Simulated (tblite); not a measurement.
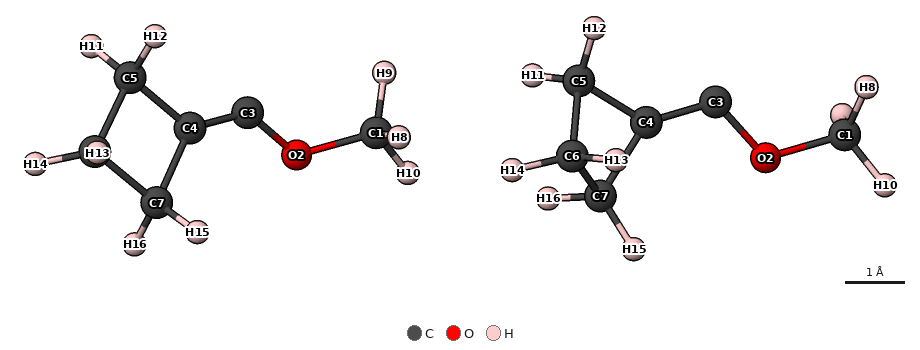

Two geometries of C6H9O (multiplicity 2), drawn at one scale. One is the start of a relaxation, the other its converged end. The picture is a ball-and-stick view, seen at a tilt.

Method: tblite 0.8.0, GFN2-xTB geometry optimisation, gas phase. 

**Which geometry has the lower energy?**

The left one is the relaxed one. The energy falls by 0.979 eV in 144 geometry steps. The atom that moves furthest after the best rigid fit is H16 (1.17 Å). By element the largest moves are H 1.17 Å, O 0.53 Å, C 0.51 Å. Near-neighbour distances that change, for instance: O2–C3 1.397 → 1.337 Å, C3–C4 1.336 → 1.296 Å, C4–C7 1.499 → 1.538 Å, C7–H16 1.126 → 1.089 Å. Bond angles that change, for instance: O2–C3–C4 121.0° → 135.5°, C6–C7–H16 106.0° → 115.6°, H15–C7–H16 117.2° → 109.2°. Among other motions, torsion angles change about O2–C3 by about 35°, C1–O2 by about 30°. The run took 0.63 s on 1 thread of Arm Neoverse V2, with other jobs on the host.
